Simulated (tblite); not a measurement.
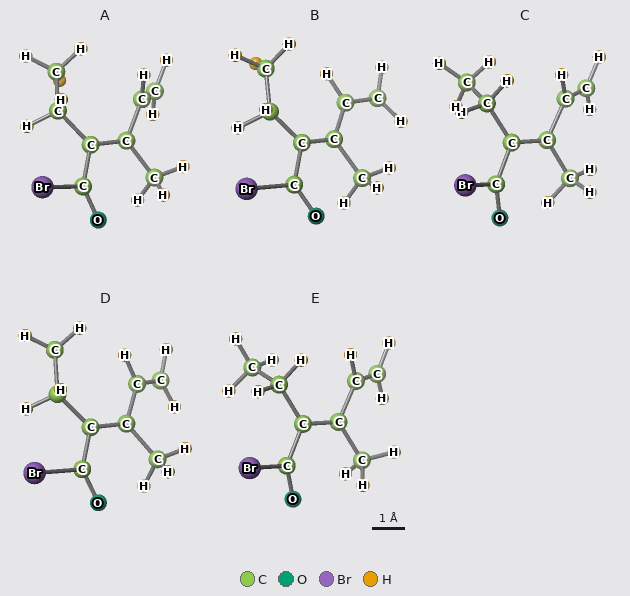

5 geometries from one relaxation of C8H11BrO, in shuffled order. A ball-and-stick model, seen at a tilt.

These are results of GFN2-xTB geometry optimisation, gas phase in tblite, not measurements. 

> Put them in the order of the run, from the start to the converged end.

B, D, A, C, E. They are steps 0, 56, 115, 148, 208, at +1.419 eV, +0.321 eV, +0.197 eV, +0.092 eV relative to the last. The atom that moves furthest after the best rigid fit is an H atom (2.00 Å). Largest moves by element: H 2.00 Å, O 0.94 Å, C 0.78 Å, Br 0.27 Å. Among the contacts that change: Br–C 2.991 → 3.186 Å, C–C 1.439 → 1.530 Å, Br–C 1.922 → 2.007 Å, C–H 1.168 → 1.091 Å. Among the angles between lasting bonds that change: C–C–C 128.5° → 110.7°, H–C–H 98.8° → 108.8°, H–C–H 98.8° → 108.4°. Groups turn about C–C by about 80°, C–C by about 30°, C–C by about 20°. After 208 geometry steps the energy has fallen by 1.419 eV.

The GFN2-xTB geometry optimisation behind this (21 atoms in its input) needed 2.2 s on one thread of Arm Neoverse V1, with a peak memory of 0.18 GiB. The host was shared with other jobs.
